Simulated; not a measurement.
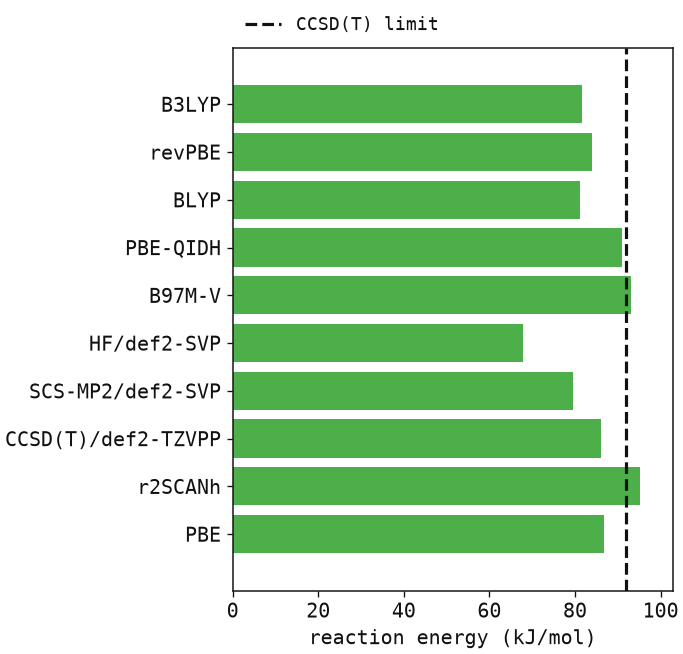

Electronic reaction energy of Si₂H₅SOCl (O[Si]([SiH3])(S)Cl) + H₂ ([H][H]) → Si₂H₆SO (O[SiH]([SiH3])S) + HCl (Cl) (SMILES in brackets) at several levels (functionals in def2-TZVPP unless a basis is named), isolated molecules at PBE0-D4 triple-zeta geometries, minima by their frequencies, no zero-point or thermal terms. The line is frozen-core CCSD(T) at the basis limit (MP2 extrapolated from triple and quadruple zeta, plus CCSD(T) less MP2 in a smaller set). PBE-QIDH holds a correlation term that converges slowly with the basis, so part of the distance to the limit is basis error. No dispersion term is added to B3LYP, revPBE, BLYP, PBE-QIDH, r2SCANh and PBE. The distance of HF/def2-SVP, SCS-MP2/def2-SVP and CCSD(T)/def2-TZVPP to the limit includes basis error. The limit lies 6.1 kJ/mol from CCSD(T)/def2-TZVPP, so the line itself is uncertain by a part of that.

Which level comes closest to the line (CCSD(T) limit), and which misses most?

Answer. Closest B97M-V (93.0 kJ/mol) and PBE-QIDH (91.0 kJ/mol), against 92.0 kJ/mol; farthest HF/def2-SVP (67.8 kJ/mol).

Give the values.

Answer.
```tsv
level	kJ/mol	less CCSD(T) limit
B3LYP	81.5	−10.5
revPBE	84.0	−8.1
BLYP	81.2	−10.8
PBE-QIDH	91.0	−1.0
B97M-V	93.0	1.0
HF/def2-SVP	67.8	−24.2
SCS-MP2/def2-SVP	79.5	−12.5
CCSD(T)/def2-TZVPP	86.0	−6.1
r2SCANh	95.2	3.2
PBE	86.8	−5.2
CCSD(T) limit	92.0	0.0
```
